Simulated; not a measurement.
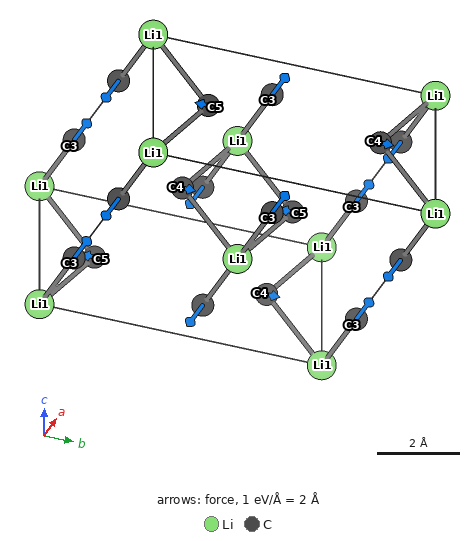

Starting geometry of solid LiC4 (a generated structure, set up in Cmmm) (coarse preliminary run) with the computed forces as blue arrows. The picture is a ball-and-stick view of the conventional cell (2 times the calculation's cell), seen from a free direction. Lengths and directions refer to the drawn axes.

Computed with DFT PBE, scalar-relativistic, plane waves, PAW. Set-up: plane-wave cutoff 420 eV; k-point mesh 4 × 4 × 6; occupations gaussian; smearing width 0.1 eV; no spin polarisation; cell and atoms relaxed; force threshold 0.04 eV/Å; at most 70 steps.

Q: Is this structure relaxed? If not, where do the atoms go?

A: It isn't relaxed: the largest force vector, on C atoms, is 0.53 eV/Å. The final displacements have little in common with the starting forces (cosine between the two patterns 0.16). The largest moves relative to the cell, 0.82 Å, are those of C atoms. Li stays in place. The volume changes by −52.6 %, with a 7.432 → 6.288 Å (−15.4 %), b 7.432 → 5.997 Å (−19.3 %), c 3.416 → 2.374 Å (−30.5 %). Near-neighbour distances that change, for instance: C–C 4.534 → 2.009 Å, C–C 3.187 → 1.740 Å, C–C 2.899 → 1.559 Å, Li–Li 3.416 → 2.374 Å. New near contacts form: C–C (3.19 → 1.74 Å). Among the angles between lasting bonds that change: Li–C–Li 99.4° → 61.5°, C–Li–C 99.4° → 61.5°, C–Li–C 80.6° → 118.5°. The space group stays Cmmm (No. 65). The energy falls by 13.722 eV per cell of the calculation in 15 accepted moves (17 points after the start). Largest force component: 0.53 eV/Å at the start, 0.026 eV/Å at the end. The pressure goes from −14.08 to −0.11 GPa. The line search rejected the trial step at point 5 of the run, counted from 0. The SCF was repeated once at an unchanged geometry on a basis and grid sized afresh for the cell, which shifted the energy by 13.6 meV per cell of the calculation at most. Cost: 49 s on 1 thread of Arm Neoverse V1, with other jobs on the host, peak memory 0.34 GiB.
